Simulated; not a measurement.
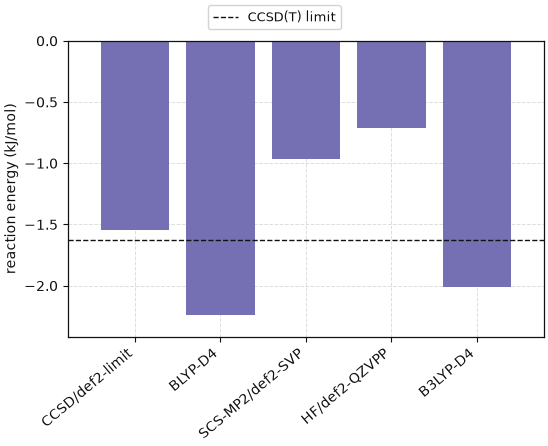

Electronic reaction energy of GaBrCl₂ ([Cl][Ga]([Cl])[Br]) + GaHBrCl ([Cl][GaH][Br]) → GaBr₂Cl ([Cl][Ga]([Br])[Br]) + GaHCl₂ ([Cl][GaH][Cl]) (SMILES in brackets) at several levels (functionals in def2-TZVPP unless a basis is named), isolated molecules at PBE0-D4 triple-zeta geometries, minima by their frequencies, no zero-point or thermal terms. The line is frozen-core CCSD(T) at the basis limit (MP2 extrapolated from triple and quadruple zeta, plus CCSD(T) less MP2 in a smaller set). The distance of SCS-MP2/def2-SVP to the limit includes basis error.

What range do the values span, the line included?

From −2.2 kJ/mol (BLYP-D4) to −0.7 kJ/mol (HF/def2-QZVPP).

What do zero-point energy and temperature add?

Zero-point change 0.0 kJ/mol; at 298.15 K and 1 bar the CCSD(T) limit plus thermal terms gives an enthalpy of reaction of −1.6 and a free energy of 0.1 kJ/mol (harmonic PBE0-D4 modes, ideal gas).

Note: no scalar relativity up to krypton; outer-core shells are correlated without core-valence functions, which makes the correlated values less sure.
